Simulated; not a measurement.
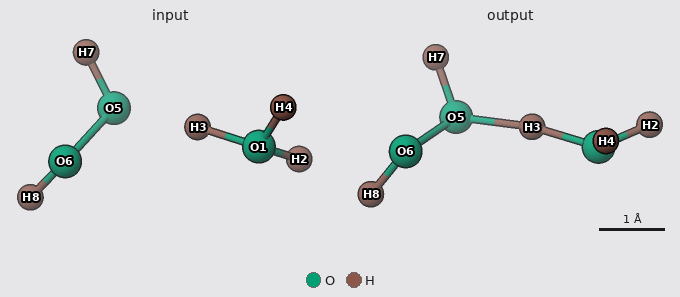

The structure of H5O3 (charge +1) (coarse preliminary run) before (left) and after (right) a relaxation, at one scale.

Style: ball-and-stick. Shown at a tilt.

The calculation used RKS PBE-D4/def2-SVP.

Input file:
```yaml
crystal:
  periodic: [false, false, false]
  atoms:
    - {symbol: O, position_ang: [0.126800, -0.074600, -1.497700]}
    - {symbol: H, position_ang: [-0.684300, 0.049600, -2.022000]}
    - {symbol: H, position_ang: [-0.031700, 0.161600, -0.459800]}
    - {symbol: H, position_ang: [0.884800, 0.384600, -1.899900]}
    - {symbol: O, position_ang: [-0.320800, 0.377100, 0.947200]}
    - {symbol: O, position_ang: [0.322400, -0.777300, 1.450700]}
    - {symbol: H, position_ang: [0.035900, 1.114500, 1.476600]}
    - {symbol: H, position_ang: [-0.332900, -1.235400, 2.004900]}
basis:
  gaussian: {orbitals: def2-SVP}
total_charge: 1
hamiltonian: {xc: pbe, dispersion: d4}
relax: {f_tol: 0.03, max_steps: 250}
```

Q: What changed between the two?

A: The optimiser took 15 steps. The atom that moves furthest after the best rigid fit is H4 (0.61 Å). By element the largest moves are H 0.61 Å, O 0.23 Å. Among the contacts that change: H3–O5 1.452 → 1.269 Å, O1–H3 1.076 → 1.165 Å, O5–O6 1.414 → 1.452 Å, O6–H8 0.973 → 0.988 Å. Bond angles that change, for instance: O5–O6–H8 106.3° → 100.5°, H2–O1–H3 111.6° → 117.4°, H2–O1–H4 111.5° → 109.4°. The run took about 16 core-seconds on a shared host.
